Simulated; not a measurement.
# Band structure of WTeSe

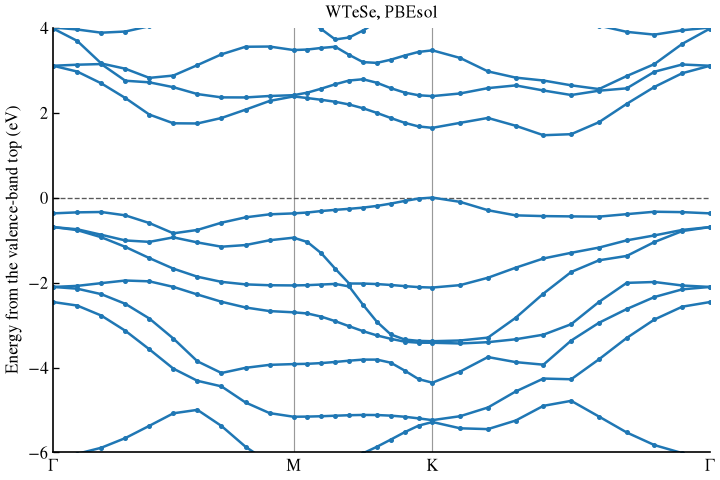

A single layer of WTeSe with a hexagonal cell, 3.5 Å from its lowest to its highest nuclei, a = 3.344 Å in the plane. The bands below were calculated with the PBEsol functional (a plane-wave cutoff of 420 eV and 6 × 6 × 1 k-points). Dots are the computed points. Zero is the top of the valence band.

Along this path the valence-band top lies at K and the conduction-band bottom between K and Γ (about 40 % of the way from K). That makes an indirect gap of 1.47 eV. Vertical transitions start at 1.64 eV, at K. Gaps from PBEsol tend to fall short of measured ones, often by a third or more. Spin–orbit coupling is left out.

| point | highest filled (eV) | lowest empty (eV) | difference (eV) |
| --- | --- | --- | --- |
| Γ | −0.37 | 3.10 | 3.47 |
| M | −0.37 | 2.38 | 2.75 |
| K | 0.00 | 1.64 | 1.64 |

The run (SCF and bands, PBEsol, TeWSe, 3 atoms, k-mesh 6×6×1, cutoff 420 eV) took 3 s on 4 threads of Intel Xeon 6975P-C (Granite Rapids), shared host.
